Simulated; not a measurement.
**Single-point calculation of C3HF3 (charge +1)**

- system: C3HF3, charge +1, multiplicity 2
- method: wB97X/cc-pVDZ, UKS

The run did not end well. The geometry is that of the parent species in another charge or spin state. The geometry comes from this level: PBE0-D4/def2-TZVP.

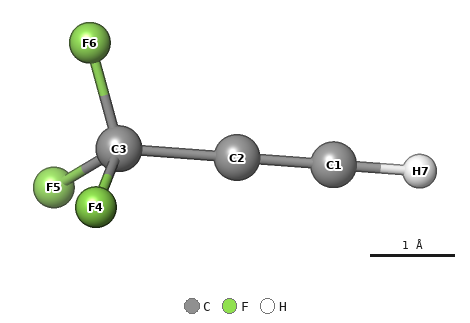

*The input geometry (ball-and-stick view, seen at a tilt; atoms are numbered from 1 in the order of the input).*

Input
```yaml
crystal:
  periodic: [false, false, false]
  atoms:
    - {symbol: C, position_ang: [1.240120, -1.224310, 0.056870]}
    - {symbol: C, position_ang: [0.389860, -0.384860, 0.017830]}
    - {symbol: C, position_ang: [-0.649470, 0.641190, -0.029790]}
    - {symbol: F, position_ang: [-1.829820, 0.117340, -0.368360]}
    - {symbol: F, position_ang: [-0.353670, 1.586810, -0.924540]}
    - {symbol: F, position_ang: [-0.794980, 1.236310, 1.156350]}
    - {symbol: H, position_ang: [1.997970, -1.972480, 0.091640]}
basis:
  gaussian:
    orbitals: cc-pVDZ
magnetization:
  spin_polarized: true
  initial_magnetization: 1
total_charge: 1
hamiltonian:
  xc: {name: wB97X, parameters: {omega: 0.3/bohr}}
```

Machine: 1 thread of Intel Xeon @ 2.50GHz (Skylake/Cascade Lake), 16 GiB of memory available, shared host.

Launch command:
```bash
dft run run.yaml --threads 1 --pin off --max-ram 3480MiB --events-out events.jsonl --progress --plain --runs-dir runs
```

Output
```
Functional definition: wB97X
  name "wB97X"
  parameter omega = 0.3/bohr
  parameter cx = 0.157706
  parameter cx1 = 0.726479
  parameter cx2 = 1.04760
  parameter cx3 = -5.70635
  parameter cx4 = 13.2794
  parameter css1 = -4.33879
  parameter css2 = 18.2308
  parameter css3 = -31.7430
  parameter css4 = 17.2901
  parameter cos1 = 2.37031
  parameter cos2 = -11.3995
  parameter cos3 = 6.58405
  parameter cos4 = -3.78132
  exchange = spin_sum(e_x_unif_sr(omega)*poly(b97_u_x, 1 - cx, cx1, cx2, cx3, cx4)) + cx*exact_x_sr(omega)
      + exact_x_lr(omega)
  correlation = spin_sum(e_c_pw_same_spin*poly(b97_u_same, 1, css1, css2, css3, css4))
      + integral(e_c_pw_opposite_spin*poly(b97_u_opposite, 1, cos1, cos2, cos3, cos4))
824 factors; integrals over basis functions are off by at most 9.4e-4 eV
203 factors; integrals over basis functions are off by at most 4.4e-6 eV
mean field evaluation 1: about -11255.2623 eV, gradient 4.4e1 eV
mean field evaluation 2: about -11254.7927 eV, gradient 4.9e1 eV
mean field evaluation 4: about -11261.4722 eV, gradient 1.7e0 eV
mean field evaluation 8: about -11261.6643 eV, gradient 1.5e-1 eV
mean field evaluation 16: about -11261.6647 eV, gradient 1.5e-3 eV
mean field evaluation 32: about -11261.6647 eV, gradient 1.4e-5 eV
```

What the run reported

| quantity | value |
| --- | --- |
| outcome | stopped at the time limit |
| wall time | 2.3 min |
| peak memory | 0.41 GiB |

The run was cut off by its time limit, so the output is incomplete.
